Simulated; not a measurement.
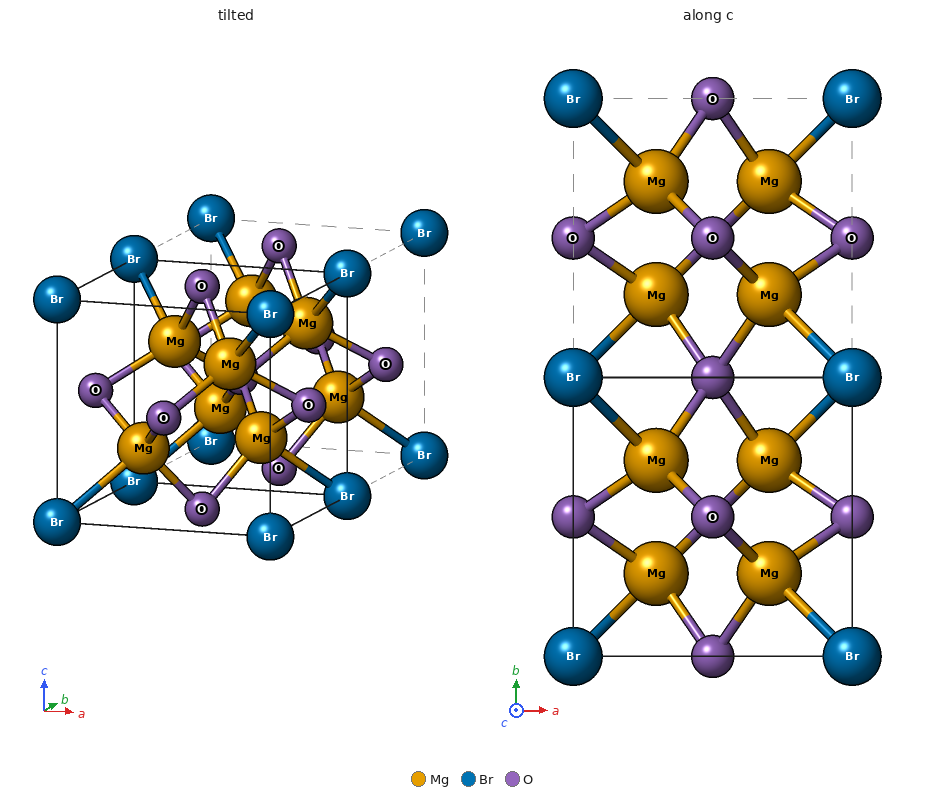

Drawn in the ball-and-stick manner and seen slightly off an axis and along the c axis. One conventional unit cell is drawn solid; the view covers 1×2×1 cells.

Mg₄BrO₃, space group P-43m (No. 215), a = 5.01 Å, b = 5.01 Å, c = 5.01 Å, α = 90.00°, β = 90.00°, γ = 90.00°.

Theory: DFT PBE, scalar-relativistic, plane waves, PAW. Numerical settings: plane-wave cutoff 420 eV, k-grid 8×8×8, Gaussian smearing of 0.1 eV, no spin polarisation.

What does the calculation say: metal or gapped?

Answer. A metal: bands cross the Fermi level.

What pressure does the calculation give for this cell?

Answer. The computed pressure is 0.0 GPa, close to zero.

The initial geometry was a structure type filled with these elements by a generator (whether the compound takes this form wasn't checked). Earlier steps of the study, as a rule a relaxation of our own, may have changed the cell and positions, so they can lie some per cent off the listed ones. It went into a calculation with the program.

The PBE single point behind this (8 atoms in its input) took 3.6 min of wall time on one thread of Intel Xeon at 2.7 GHz, with a peak memory of 0.61 GiB. The host was shared, so the time is rough. The program was a development build.
